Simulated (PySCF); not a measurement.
Excited-state calculation, with input and output: AlNH4

The run: excited-state calculation of AlNH4 (AlH2(NH2)), SMILES [H][Al]([H])[NH2]. Method and program: CASSCF/6-31G*, RHF (PySCF 2.14.0).

The geometry comes from this level: GFN2-xTB.

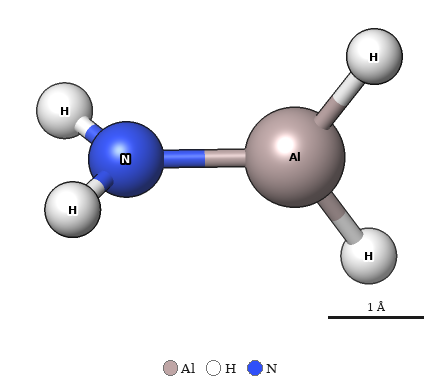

*The structure as given in the input (ball-and-stick view, seen at a tilt). Sticks mark near contacts.*

Bond lengths as drawn: Al–H 1.54 Å, Al–N 1.78 Å and H–N 1.01 Å.

**The input (job.py)**
```python
import numpy
from pyscf import gto, mcscf

system = gto.Mole()
system.atom = '''
Al       0.411220       0.709780       0.004090
H        1.951140       0.754090       0.040220
H       -0.317540       2.068550      -0.020570
N       -0.477760      -0.827010      -0.006690
H       -0.803830      -1.337930      -0.819770
H       -0.763230      -1.367490       0.802720
'''
system.verbose = 4
system.max_memory = 1860
system.spin = 0
system.basis = '6-31g*'
system.charge = 0
system.build()

mf = system.RHF()
mf = mf.density_fit(auxbasis='cc-pvtz-jkfit')
mf.kernel()

cas = mcscf.CASSCF(mf, 6, 6)
cas.fix_spin_(ss=0.0)
cas = cas.state_average_([1 / 2] * 2)
cas.kernel()
states = list(cas.e_states)
e_tot = states[0]
print(f'total energy: {e_tot:.8f} hartree')

roots = (numpy.array(states[1:]) - states[0]) * 27.211386
print('state  energy (Eh)  excitation (eV)')
for i, e in enumerate(states):
    print('%3d %16.8f %9.4f' % (i, e, (e - states[0]) * 27.211386))
```

Hardware: 1 thread of Arm Neoverse N1, 24 GiB of memory available, shared host.

Launched with:
```bash
OMP_NUM_THREADS=1 python job.py
```

**The program's output**
```
PySCF version 2.14.0

[INPUT] num. atoms = 6
[INPUT] num. electrons = 24
[INPUT] charge = 0
[INPUT] spin (= nelec alpha-beta = 2S) = 0
[INPUT] symmetry False subgroup None
[INPUT] Mole.unit = angstrom
[INPUT] Symbol           X                Y                Z      unit          X                Y                Z       unit  Magmom
[INPUT]  1 Al     0.411220000000   0.709780000000   0.004090000000 AA    0.777093176944   1.341289808694   0.007728979849 Bohr   0.0
[INPUT]  2 H      1.951140000000   0.754090000000   0.040220000000 AA    3.687120230684   1.425023573273   0.076004784730 Bohr   0.0
[INPUT]  3 H     -0.317540000000   2.068550000000  -0.020570000000 AA   -0.600063633594   3.908992974969  -0.038871666382 Bohr   0.0
[INPUT]  4 N     -0.477760000000  -0.827010000000  -0.006690000000 AA   -0.902835553272  -1.562822402277  -0.012642267773 Bohr   0.0
[INPUT]  5 H     -0.803830000000  -1.337930000000  -0.819770000000 AA   -1.519018550709  -2.528321273839  -1.549140785135 Bohr   0.0
[INPUT]  6 H     -0.763230000000  -1.367490000000   0.802720000000 AA   -1.442295670052  -2.584181578081   1.516920954711 Bohr   0.0

nuclear repulsion = 52.4972813227875
number of shells = 22
number of NR pGTOs = 94
number of NR cGTOs = 40
basis = 6-31g*
ecp = {}

******** <class 'pyscf.df.df_jk.DFRHF'> ********
method = DFRHF
initial guess = minao
damping factor = 0
level_shift factor = 0
DIIS = <class 'pyscf.scf.diis.CDIIS'>
diis_start_cycle = 1
diis_space = 8
diis_damp = 0
SCF conv_tol = 1e-09
SCF conv_tol_grad = None
SCF max_cycles = 50
direct_scf = False
Set gradient conv threshold to 3.16228e-05
Initial guess from minao.
******** <class 'pyscf.df.df.DF'> ********
auxbasis = cc-pvtz-jkfit
init E= -298.456097728717
  HOMO = -0.275645128425812  LUMO = 0.00676756685625746  gap/eV = 7.68484
cycle= 1 E= -298.644867001874  delta_E= -0.189  |g|= 0.307  |ddm|= 1.87
  HOMO = -0.333952492367223  LUMO = 0.0517895981196648  gap/eV = 10.49658
cycle= 2 E= -298.669888324357  delta_E= -0.025  |g|= 0.137  |ddm|= 0.353
  HOMO = -0.376115068463987  LUMO = 0.0522118598994794  gap/eV = 11.65537
cycle= 3 E= -298.674512917713  delta_E= -0.00462  |g|= 0.0342  |ddm|= 0.121
  HOMO = -0.367492906356364  LUMO = 0.05473865473322  gap/eV = 11.48951
cycle= 4 E= -298.674941880291  delta_E= -0.000429  |g|= 0.00291  |ddm|= 0.0467
  HOMO = -0.367584223731225  LUMO = 0.054763456020285  gap/eV = 11.49267
cycle= 5 E= -298.674947515386  delta_E= -5.64e-06  |g|= 0.000676  |ddm|= 0.0055
  HOMO = -0.367655145835666  LUMO = 0.0546518875333781  gap/eV = 11.49156
cycle= 6 E= -298.674947803579  delta_E= -2.88e-07  |g|= 0.00013  |ddm|= 0.0014
  HOMO = -0.367644122561619  LUMO = 0.0546701770943581  gap/eV = 11.49176
cycle= 7 E= -298.674947815451  delta_E= -1.19e-08  |g|= 2.87e-05  |ddm|= 0.000278
  HOMO = -0.367639408500096  LUMO = 0.0546694603897864  gap/eV = 11.49161
cycle= 8 E= -298.674947816212  delta_E= -7.61e-10  |g|= 5.51e-06  |ddm|= 7.79e-05
  HOMO = -0.36763900272862  LUMO = 0.0546695099593437  gap/eV = 11.49160
Extra cycle  E= -298.674947816244  delta_E= -3.23e-11  |g|= 2.67e-06  |ddm|= 1.14e-05
converged SCF energy = -298.674947816244

******** <class 'pyscf.mcscf.addons.StateAverageDFCASSCF'> ********
CAS (3e+3e, 6o), ncore = 9, nvir = 25
max_cycle_macro = 50
max_cycle_micro = 4
conv_tol = 1e-07
conv_tol_grad = None
orbital rotation max_stepsize = 0.02
orbital rotation threshold for CI restart = 0.01
augmented hessian ah_max_cycle = 30
augmented hessian ah_conv_tol = 1e-12
augmented hessian ah_linear dependence = 1e-14
augmented hessian ah_level shift = 1e-08
augmented hessian ah_start_tol = 2.5
augmented hessian ah_start_cycle = 3
augmented hessian ah_grad_trust_region = 3
kf_trust_region = 3
kf_interval = 4
ci_response_space = 4
ci_grad_trust_region = 3
with_dep4 0
natorb = False
canonicalization = True
sorting_mo_energy = False
ao2mo_level = 2
internal_rotation = False
******** <class 'pyscf.mcscf.addons.StateAverageSpinPenaltyFCISolver'> ********
max. cycles = 50
conv_tol = 1e-08
davidson only = True
linear dependence = 1e-12
level shift = 0.001
max iter space = 12
nroots = 2
pspace_size = 400
spin = None
State-average over 2 states with weights [0.5, 0.5]
DFCASCI/DFCASSCF: density fitting for JK matrix and 2e integral transformation
CASCI E = -298.574994502639  S^2 = 0.0000000
Set conv_tol_grad to 0.000316228
macro iter   1 ( 21 JK    4 micro), CASSCF E = -298.595048048453  dE = -2.00535458e-02  S^2 = 0.0000000
               |grad[o]|=0.136  |ddm|=0.0842  |maxRot[o]|=0.305
macro iter   2 ( 21 JK    4 micro), CASSCF E = -298.601785109372  dE = -6.73706092e-03  S^2 = 0.0000000
               |grad[o]|=0.0696  |ddm|=0.0445  |maxRot[o]|=0.257
macro iter   3 ( 21 JK    4 micro), CASSCF E = -298.607035154898  dE = -5.25004553e-03  S^2 = 0.0000000
               |grad[o]|=0.0398  |ddm|=0.0364  |maxRot[o]|=0.306
macro iter   4 ( 21 JK    4 micro), CASSCF E = -298.611233239667  dE = -4.19808477e-03  S^2 = 0.0000000
               |grad[o]|=0.0296  |ddm|=0.0154  |maxRot[o]|=0.159
macro iter   5 ( 21 JK    4 micro), CASSCF E = -298.616823922856  dE = -5.59068319e-03  S^2 = 0.0000000
               |grad[o]|=0.0245  |ddm|=0.0183  |maxRot[o]|=0.175
macro iter   6 ( 21 JK    4 micro), CASSCF E = -298.619463103037  dE = -2.63918018e-03  S^2 = 0.0000000
               |grad[o]|=0.0165  |ddm|=0.0284  |maxRot[o]|= 0.17
macro iter   7 ( 21 JK    4 micro), CASSCF E = -298.620939672378  dE = -1.47656934e-03  S^2 = 0.0000000
               |grad[o]|=0.00891  |ddm|=0.0126  |maxRot[o]|=0.161
macro iter   8 ( 21 JK    4 micro), CASSCF E = -298.623966542745  dE = -3.02687037e-03  S^2 = 0.0000000
               |grad[o]|=0.00839  |ddm|=0.0146  |maxRot[o]|=0.236
macro iter   9 ( 21 JK    4 micro), CASSCF E = -298.627202987804  dE = -3.23644506e-03  S^2 = 0.0000000
               |grad[o]|=0.00902  |ddm|=0.0189  |maxRot[o]|=0.248
macro iter  10 ( 15 JK    4 micro), CASSCF E = -298.627753810445  dE = -5.50822641e-04  S^2 = 0.0000000
               |grad[o]|=0.00735  |ddm|=0.0249  |maxRot[o]|=0.124
macro iter  11 ( 11 JK    4 micro), CASSCF E = -298.627803047813  dE = -4.92373684e-05  S^2 = 0.0000000
               |grad[o]|=0.00352  |ddm|=0.00691  |maxRot[o]|=0.0359
macro iter  12 ( 13 JK    3 micro), CASSCF E = -298.627804707376  dE = -1.65956317e-06  S^2 = 0.0000000
               |grad[o]|=0.000572  |ddm|=0.00126  |maxRot[o]|=0.0127
macro iter  13 (  6 JK    1 micro), CASSCF E = -298.627804830797  dE = -1.23420250e-07  S^2 = 0.0000000
               |grad[o]|=0.000106  |ddm|=0.000197  |maxRot[o]|=0.0027
macro iter  14 (  5 JK    1 micro), CASSCF E = -298.627804888915  dE = -5.81188715e-08  S^2 = 0.0000000
               |grad[o]|=6.5e-05  |ddm|=0.000154  |maxRot[o]|=0.00183
1-step CASSCF converged in  14 macro (239 JK  49 micro) steps
CASSCF canonicalization
Density matrix diagonal elements [1.97664456 1.97617742 1.50098933 0.50029557 0.02356238 0.02233075]
CASSCF energy = -298.627804888915
CASCI E = -298.627804888915  E(CI) = -8.15958320693505  S^2 = 0.0000000
CASCI state-averaged energy = -298.627804888915
CASCI energy for each state
  State 0 weight 0.5  E = -298.709331453751 S^2 = 0.0000000
  State 1 weight 0.5  E = -298.54627832408 S^2 = 0.0000000
total energy: -298.70933145 hartree
state  energy (Eh)  excitation (eV)
  0    -298.70933145    0.0000
  1    -298.54627832    4.4369
```

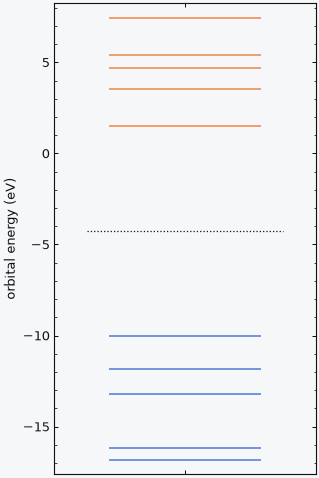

*Orbital energies near the frontier (SCF reference); the dotted line parts filled from empty levels, and levels within 0.02 eV of each other stand side by side.*

Highest filled −10.00 eV, lowest empty 1.49 eV, 11.49 eV apart.

**Key numbers**

| quantity | value |
| --- | --- |
| outcome | converged |
| total energy | −298.709331 hartree |
| SCF energy | −298.674948 hartree |
| CASSCF energy | −298.709331 hartree |
| correlation energy | −0.034384 hartree |
| basis functions | 40 |
| HOMO of the SCF reference | −10.00 eV |
| LUMO of the SCF reference | 1.49 eV |
| wall time | 14 s |
| peak memory | 0.13 GiB |

**Remarks**

Settings chosen away from the usual ones: tied set to false; cart set to false (from true).
